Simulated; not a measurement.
# How the conductance of Cu/BN/Ni changes with thickness, part 3 of 7

Wanted: T(E), the conductance and its decay constant for Cu/BN/Ni. The lower electrode is Cu fcc(111), the upper one Ni fcc(111); the barrier is BN wurtzite(0001) (whole bilayers). In the first transport cell, after relaxation, the nearest pair of electrode and barrier is Cu–N at 2.00 Å, along the normal, at the lower face and Ni–N at 2.24 Å, along the normal, at the upper one. All share a net of side 2.567 Å, which strains the lower electrode by +0.0 %, the upper one by +3.1 % and the barrier by +0.3 %, against typed lattice constants near PBE's. The first steps treat the bulk electrodes alone.

PBE DFT, plane waves, PAW files (the session's first sound run).

So far. Step 2 (The strained electrode, electrode Cu fcc(111), spin …): Little changed from the start: no atom moved by 0.005 Å and no cell edge by 0.1 %.

**4. Relaxation**

System of this step: Cu/BN/Ni. The cell holds 16 atoms: 4 Cu, 4 N, 4 B and 4 Ni. Cell: a = 2.567 Å, b = 2.567 Å, c = 38.712 Å, α = 90.0°, β = 90.0°, γ = 120.0°. Vacuum lies along c.

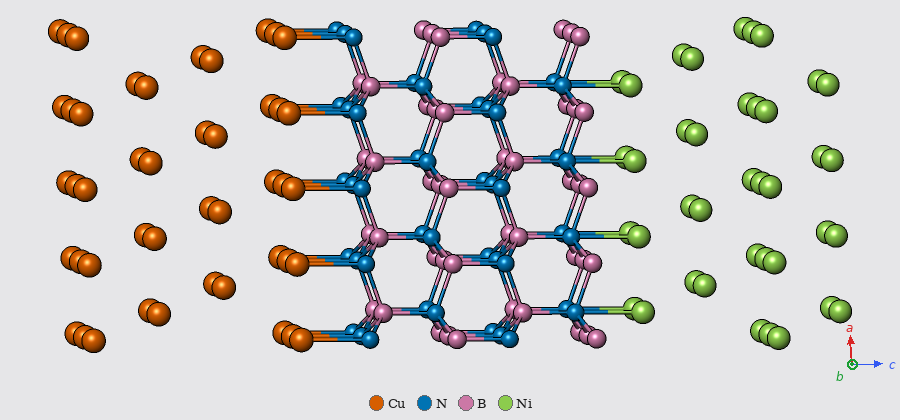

The cell of this step (copper orange, nitrogen blue, boron pink, nickel green). Bonds to atoms that aren't drawn are left out. 4×2×1 cells are drawn. Some periodic images of atoms are drawn too.

Tunnelling depends exponentially on distance, so the interfaces are relaxed first. A short slab in vacuum serves: only the barrier and the layers next to it are taken over, and later cells can add or drop layers in the barrier's middle. The dipole correction removes the field that unlike faces would set up across the vacuum.

input.yaml reads:

```yaml
crystal:
  lattice:
    - [2.567, 0.0, 0.0]
    - [-1.2835, 2.2230872115, 0.0]
    - [0.0, 0.0, 38.7120885252]
  atoms:
    - { symbol: Cu, position: [0.0, 0.0, 0.2066537948] }
    - { symbol: Cu, position: [0.33333333, 0.66666667, 0.2607884563] }
    - { symbol: Cu, position: [0.66666667, 0.33333333, 0.3149231177] }
    - { symbol: Cu, position: [0.0, 0.0, 0.3690577791] }
    - { symbol: "N", position: [0.0, 0.0, 0.4227877657] }
    - { symbol: B, position: [0.33333333, 0.66666667, 0.4362020286] }
    - { symbol: "N", position: [0.33333333, 0.66666667, 0.4773172897] }
    - { symbol: B, position: [0.0, 0.0, 0.4907315526] }
    - { symbol: "N", position: [0.0, 0.0, 0.5318468136] }
    - { symbol: B, position: [0.33333333, 0.66666667, 0.5452610765] }
    - { symbol: "N", position: [0.33333333, 0.66666667, 0.5863763375] }
    - { symbol: B, position: [0.0, 0.0, 0.5997906004] }
    - { symbol: Ni, position: [0.33333333, 0.66666667, 0.6393089486], spin: 0.7 }
    - { symbol: Ni, position: [0.66666667, 0.33333333, 0.6906547008], spin: 0.7 }
    - { symbol: Ni, position: [0.0, 0.0, 0.742000453], spin: 0.7 }
    - { symbol: Ni, position: [0.33333333, 0.66666667, 0.7933462052], spin: 0.7 }
magnetization:
  spin_polarized: true
kpoints:
  mp_grid: { grid: [12, 12, 1] }
scf:
  occupations: { method: fermi_dirac, width: 0.1 }
  max_iter: 150
hamiltonian:
  xc: pbe
efield:
  axis: 3
  dipole_correction: true
relax:
  f_tol: 0.04
  max_steps: 60
output:
  forces: true
```

Command:

```console
> dft run input.yaml --threads 4 --pin off --max-ram 12288MiB --backend cpu --events-out ev --progress --plain --runs-dir out
```

Numbers of over 12 decimals in the logs are rounded to 6 here.

The log of the run:

```text
[...]
Crystal: 16 atoms, lattice volume = 220.917 Å³
Basis set: ecut = 420 eV, 4431 PW (Γ), exchange–correlation on 36×36×540 points (8 copies of the dense FFT grid, shifted against one another)
Bands: 110, of which v1, the nominal top of the filled ones, is band 90 counted from 1 (89 counted from 0)
Symmetry: 6 space group operations
k-points: 19 of 144 (time reversal used)
[...]
Starting moments: Σ|m| = 2.8 μB on 4 of 16 sites
[...]
SCF iter   1: F=—  HF=-52028.416850 eV  |F-HF|=—  |Δ(HF+E_count)|=         —  Δρ=1.32e-1 (↑1.28e-1 ↓1.32e-1)  dr2=1.34e3  dr2_m=2.44e-1  M=1.763 μB ∫|m|=1.951 μB  β_m=0.81  ethr=3.10e-3  p=0.000 e·Å  D=6.93e-8 V/Å  ΔV_dip=-0.00 eV  dr2_dipole=1.32e3  V_vac-E_F(+/−)=5.15/5.15 eV  ⟨swp⟩=7.3  Hψ=17614  notcnv=0  defer=95
[...]
efield: sawtooth ramp at fractional position 0.9500 (placed from the atoms, in the widest stretch of the axis that holds none; the zero of the levels goes with the place), width 0.1000; the density the first Hamiltonian is built on has a dipole p = 0.000 e·Å; the dipole correction subtracts the counter field D = 6.93e-8 V/Å, which shifts the + side's vacuum level by -0.00 eV against the − side's; the planar-averaged density in the ramp window peaks in size at 3.5e-5 e/Å³
[...]
spin=Collinear: LDOS preconditioning applied to the charge; magnetization (m = ρ↑ − ρ↓) channel mixes plain (no charge-response kernel on spin).
SCF iter   2: F=—  HF=-52022.794478 eV  |F-HF|=—  |Δ(HF+E_count)|=    5.62e0  Δρ=5.36e-2 (↑5.36e-2 ↓5.30e-2)  dr2=4.54e2  dr2_m=2.06e-2  M=1.810 μB ∫|m|=2.066 μB  β_m=0.34  ethr=3.10e-3  p=0.006 e·Å  D=4.67e-3 V/Å  ΔV_dip=-0.18 eV  dr2_dipole=4.53e2  V_vac-E_F(+/−)=5.21/5.39 eV  ⟨swp⟩=3.0  Hψ=9648  notcnv=0  defer=261
density mixer auto → msr1: a metal under ldos (density of states about μ 2.58 of a free-electron gas's, 32 screened modes)
SCF iter   3: F=—  HF=-52025.603814 eV  |F-HF|=—  |Δ(HF+E_count)|=    2.81e0  Δρ=6.56e-2 (↑6.56e-2 ↓6.45e-2)  dr2=2.12e2  dr2_m=6.41e-2  M=1.794 μB ∫|m|=2.110 μB  β_m=0.29  ethr=3.10e-3  p=-0.017 e·Å  D=-1.37e-2 V/Å  ΔV_dip=0.53 eV  dr2_dipole=1.89e2  V_vac-E_F(+/−)=4.73/4.20 eV  ⟨swp⟩=3.0  Hψ=8856  notcnv=0  defer=347
[...]
SCF iter  17: F=-52025.102247 eV  HF=-52025.102268 eV  |F-HF|=2.08e-5  |Δ(HF+E_count)|=   2.85e-7  Δρ=3.94e-5 (↑3.61e-5 ↓3.94e-5)  dr2=1.48e-5  dr2_m=4.01e-8  M=2.091 μB ∫|m|=2.397 μB  ethr=1.95e-8  p=-0.004 e·Å  D=-3.14e-3 V/Å  ΔV_dip=0.12 eV  dr2_dipole=5.39e-6  V_vac-E_F(+/−)=4.95/4.83 eV  ⟨swp⟩=3.1  Hψ=14525  notcnv=0
SCF 1 converged in 17 iterations: F = -52025.102247 eV  dr2 = 1.48e-5
[...]
relax step   1: F+E_penalty+E_count = -52025.10224676 eV  Δ(F+E_penalty+E_count) = +0.000e0 eV  max|allowed force component| = 1.978e0 eV/Å  Δτ_max = 0.0000 Å  (17 SCF iters, dr2 threshold 4.00e-5 eV, accepted)
[...]
SCF iter   1: F=—  HF=-52025.312523 eV  |F-HF|=—  |Δ(HF+E_count)|=         —  Δρ=4.81e-3 (↑4.78e-3 ↓4.81e-3)  dr2=2.07e-1  dr2_m=9.47e-4  M=2.095 μB ∫|m|=2.399 μB  β_m=1.00  ethr=1.06e-4  p=-0.004 e·Å  D=-3.14e-3 V/Å  ΔV_dip=0.12 eV  dr2_dipole=9.22e-2  V_vac-E_F(+/−)=4.94/4.82 eV  ⟨swp⟩=2.0  Hψ=15309  notcnv=0  defer=331
efield: sawtooth ramp at fractional position 0.9500 (handed on by an earlier solve), width 0.1000; the density the first Hamiltonian is built on has a dipole p = -0.004 e·Å; the dipole correction subtracts the counter field D = -3.14e-3 V/Å, which shifts the + side's vacuum level by +0.12 eV against the − side's; the planar-averaged density in the ramp window peaks in size at 3.5e-5 e/Å³
[...]
SCF iter   2: F=—  HF=-52025.286355 eV  |F-HF|=—  |Δ(HF+E_count)|=   2.62e-2  Δρ=2.83e-3 (↑2.83e-3 ↓2.82e-3)  dr2=9.53e-2  dr2_m=2.46e-5  M=2.100 μB ∫|m|=2.405 μB  β_m=0.45  ethr=1.06e-4  p=-0.003 e·Å  D=-2.58e-3 V/Å  ΔV_dip=0.10 eV  dr2_dipole=4.90e-2  V_vac-E_F(+/−)=4.95/4.85 eV  ⟨swp⟩=1.9  Hψ=5299  notcnv=0  defer=337
[...]
SCF iter   9: F=-52025.274848 eV  HF=-52025.274907 eV  |F-HF|=5.97e-5  |Δ(HF+E_count)|=   4.55e-7  Δρ=7.82e-5 (↑2.03e-5 ↓7.82e-5)  dr2=5.34e-5  dr2_m=3.31e-6  M=2.121 μB ∫|m|=2.428 μB  ethr=1.29e-8  p=-0.004 e·Å  D=-3.24e-3 V/Å  ΔV_dip=0.13 eV  dr2_dipole=9.56e-6  V_vac-E_F(+/−)=4.94/4.82 eV  ⟨swp⟩=2.5  Hψ=13962  notcnv=0
SCF 2 converged in 9 iterations: F = -52025.274848 eV  dr2 = 5.34e-5
relax step   2: F+E_penalty+E_count = -52025.27484767 eV  Δ(F+E_penalty+E_count) = -1.726e-1 eV  max|allowed force component| = 9.531e-1 eV/Å  Δτ_max = 0.0759 Å  (9 SCF iters, dr2 threshold 1.00e-4 eV, accepted)
SCF iter   1: F=—  HF=-52025.408145 eV  |F-HF|=—  |Δ(HF+E_count)|=         —  Δρ=9.02e-3 (↑7.92e-3 ↓9.02e-3)  dr2=6.47e-1  dr2_m=6.60e-2  M=2.107 μB ∫|m|=2.414 μB  β_m=1.00  ethr=2.44e-3  p=-0.004 e·Å  D=-3.24e-3 V/Å  ΔV_dip=0.13 eV  dr2_dipole=4.35e-1  V_vac-E_F(+/−)=4.96/4.84 eV  ⟨swp⟩=5.4  Hψ=12382  notcnv=0  defer=203
[...]
SCF iter   9: F=-52025.401061 eV  HF=-52025.401138 eV  |F-HF|=7.65e-5  |Δ(HF+E_count)|=   5.61e-5  Δρ=6.16e-5 (↑4.47e-5 ↓6.16e-5)  dr2=4.86e-5  dr2_m=9.23e-7  M=2.182 μB ∫|m|=2.497 μB  ethr=3.15e-8  p=-0.004 e·Å  D=-3.44e-3 V/Å  ΔV_dip=0.13 eV  dr2_dipole=3.02e-5  V_vac-E_F(+/−)=4.94/4.80 eV  ⟨swp⟩=3.4  Hψ=16636  notcnv=0
SCF 3 converged in 9 iterations: F = -52025.401061 eV  dr2 = 4.86e-5
relax step   3: F+E_penalty+E_count = -52025.40106112 eV  Δ(F+E_penalty+E_count) = -1.262e-1 eV  max|allowed force component| = 3.950e-1 eV/Å  Δτ_max = 0.1130 Å  (9 SCF iters, dr2 threshold 5.68e-5 eV, accepted)
[...]
relax step   4: F+E_penalty+E_count = -52025.42011697 eV  Δ(F+E_penalty+E_count) = -1.906e-2 eV  max|allowed force component| = 3.192e-2 eV/Å  Δτ_max = 0.0578 Å  (8 SCF iters, dr2 threshold 2.68e-5 eV, accepted)
[...]
SCF iter   7: F=-52025.420129 eV  HF=-52025.420129 eV  |F-HF|=7.45e-8  |Δ(HF+E_count)|=   5.92e-9  Δρ=2.34e-6 (↑1.18e-6 ↓2.34e-6)  dr2=7.67e-8  dr2_m=1.16e-9  M=2.215 μB ∫|m|=2.538 μB  ethr=3.38e-12  p=-0.004 e·Å  D=-3.46e-3 V/Å  ΔV_dip=0.13 eV  dr2_dipole=3.32e-9  V_vac-E_F(+/−)=4.94/4.81 eV  ⟨swp⟩=2.3  Hψ=13535  notcnv=0
SCF 5 converged in 7 iterations: F = -52025.420129 eV  dr2 = 7.67e-8
relax step   5: F+E_penalty+E_count = -52025.42012858 eV  Δ(F+E_penalty+E_count) = -1.161e-5 eV  max|allowed force component| = 3.123e-2 eV/Å  Δτ_max = 0.0000 Å  (7 SCF iters, accepted)
SCF converged after 7 iterations
Magnetization: 2.2155 μB (91.1077 up, 88.8923 down)
Absolute magnetization: 2.5400 μB (∫|ρ↑−ρ↓|, with the PAW one-centre terms)
[...]
Per-site moments (μB) at R_I (Å): [(6.48929209138575e-5, 1.048899), (3.954286663571643e-5, 1.048899), (1.897267827080654e-5, 1.048410), (0.000101918, 0.823227), (0.000115842, 0.637194), (1.78151733470201e-5, 0.637194), (0.000169464, 0.641611), (6.507820250916227e-5, 0.641611), (0.000357427, 0.641562), (0.000543195, 0.641562), (0.00228951, 0.644378), (-0.00288392, 0.644378), (0.184953, 0.923114), (0.661808, 1.020550), (0.743174, 1.012745), (0.760692, 1.012745)]
Free energy (F): -52025.420129 eV
[...]
Internal energy: -52025.131482 eV  (E = F + TS)
E sigma→0 (E₀):  -52025.275805 eV
Entropy (-TS):   -0.288646 eV (-18.040 meV/atom)
Fermi energy:    7.982501 eV
Dipole field:    D = -0.003385 V/Å  (p = -0.004132 e·Å, saw-weighted, corrected)
Work function:   Φ+ = 4.9370 eV   Φ− = 4.8060 eV
Levels:          The Fermi level and band energies are counted from a zero that moves with the ramp; work functions are not
[...]
--- Forces (eV/Å), atoms counted from 1 ---
  atom   1  Cu     0.00000000    -0.00000000    -0.00363126
  atom   2  Cu     0.00000000    -0.00000000    -0.00147998
  atom   3  Cu     0.00000000     0.00000000     0.00171088
  atom   4  Cu     0.00000000    -0.00000000    -0.02248821
  atom   5  N     -0.00000000     0.00000000    -0.00591640
  atom   6  B      0.00000000     0.00000000    -0.02836975
  atom   7  N      0.00000000    -0.00000000     0.00194022
  atom   8  B      0.00000000    -0.00000000     0.02956383
  atom   9  N      0.00000000     0.00000000    -0.01275246
  atom  10  B      0.00000000     0.00000000    -0.00351120
  atom  11  N     -0.00000000    -0.00000000    -0.01535182
  atom  12  B      0.00000000    -0.00000000     0.03122740
  atom  13  Ni     0.00000000    -0.00000000    -0.01578053
  atom  14  Ni     0.00000000     0.00000000     0.03019323
  atom  15  Ni     0.00000000    -0.00000000     0.01193943
  atom  16  Ni     0.00000000     0.00000000     0.00267897
  max |Σ_I F_I| component: 2.77e-5 eV/Å
--- Relaxed structure (5 steps of the walk, 5 accepted, 0 SCFs on fresh bases) ---
  F+E_penalty+E_count = -52025.42012858 eV   max|allowed force component| = 3.123e-2 eV/Å
  atoms:
    - { symbol: Cu, position: [6.938894110702394e-18, -1.0842021931650174e-17, 0.208450] }
    - { symbol: Cu, position: [0.333333, 0.666667, 0.261824] }
    - { symbol: Cu, position: [0.666667, 0.333333, 0.315719] }
    - { symbol: Cu, position: [6.938894110702392e-18, -1.0842021931650179e-17, 0.369055] }
    - { symbol: N, position: [6.93889411070239e-18, -1.0842021931650177e-17, 0.420608] }
    - { symbol: B, position: [0.333333, 0.666667, 0.431857] }
    - { symbol: N, position: [0.333333, 0.666667, 0.475148] }
    - { symbol: B, position: [6.938894110702382e-18, -1.0842021931650197e-17, 0.487342] }
    - { symbol: N, position: [6.938894110702382e-18, -1.0842021931650196e-17, 0.530155] }
    - { symbol: B, position: [0.333333, 0.666667, 0.542339] }
    - { symbol: N, position: [0.333333, 0.666667, 0.585297] }
    - { symbol: B, position: [6.938894110702372e-18, -1.0842021931650214e-17, 0.598050] }
    - { symbol: Ni, position: [0.333333, 0.666667, 0.643104] }
    - { symbol: Ni, position: [0.666667, 0.333333, 0.695063] }
    - { symbol: Ni, position: [6.938894110702374e-18, -1.0842021931650213e-17, 0.746237] }
    - { symbol: Ni, position: [0.333333, 0.666667, 0.796799] }
```

Run time: 2.2 min. Hardware: 4 threads of Arm Neoverse V2, shared host; peak memory 1.3 GiB; 8.8 min of CPU time.

Step by step:

```tsv
step	energy less that of the first step (eV)	largest force component (eV/Å)
1	0.0000	1.9778
2	-0.1726	0.9531
3	-0.2988	0.3950
4	-0.3179	0.0319
5	-0.3179	0.0312
```

The run keeps the 6 symmetry operations that it works with, so distortions that break them were not tested.

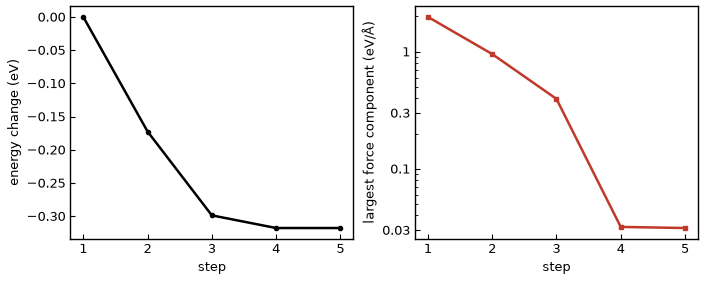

Energy and largest force along the relaxation.

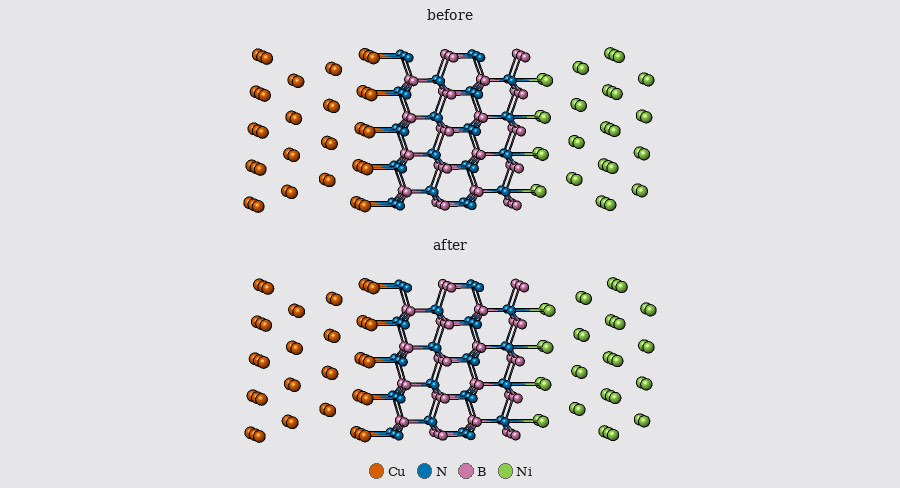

The structure before and after the relaxation, drawn at the same scale. Bonds to atoms that aren't drawn are left out.

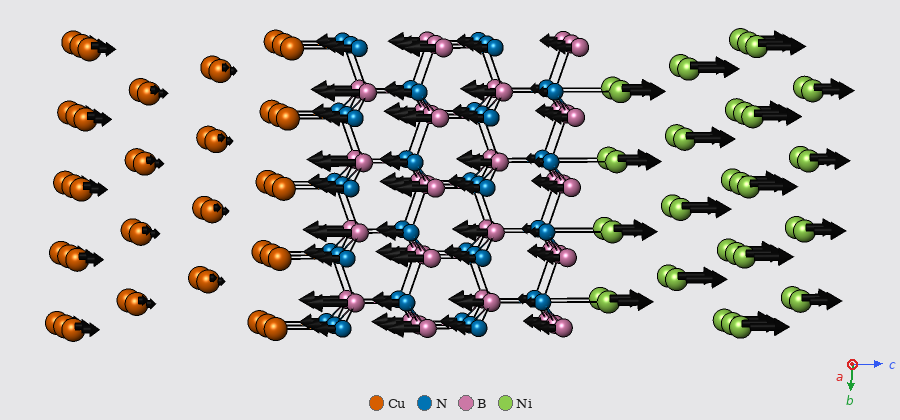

Displacements in the relaxation, exaggerated; the longest in the cell stands for 0.17 Å. Bonds to atoms that aren't drawn are left out. 2×4×1 cells are drawn. Some periodic images of atoms are drawn too.

The atoms that moved most (Å):

```tsv
atom	dx	dy	dz	length
Ni14	0.000	0.000	0.171	0.171
B6	0.000	0.000	-0.168	0.168
Ni15	0.000	0.000	0.164	0.164
Ni13	0.000	0.000	0.147	0.147
Ni16	0.000	0.000	0.134	0.134
B8	0.000	0.000	-0.131	0.131
B10	0.000	0.000	-0.113	0.113
N5	0.000	0.000	-0.084	0.084
```

This step gave:

```
free energy               : -52025.4201 eV
Fermi energy              : 7.983 eV
magnetization             : 2.215 μB
absolute magnetization    : 2.540 μB
work function, upper face : 4.937 eV
work function, lower face : 4.806 eV
dipole moment             : -0.004132 e·Å
dipole field              : -0.003385 V/Å
```

The largest force component on a free atom ends at 0.031 eV/Å. The work functions of the outer faces are 4.81 and 4.94 eV.

(Continued in part 4 of 7.)

[Logs are printed without paths, hosts, clocks, repeated set-up lines and the standing remarks that a program may print on its own settings, such as how far it seeks lower states.]

[Hosts, paths, dates, database ids (printed as entryN), source tags and the programs' standing remarks are cut or masked in the printed files.]
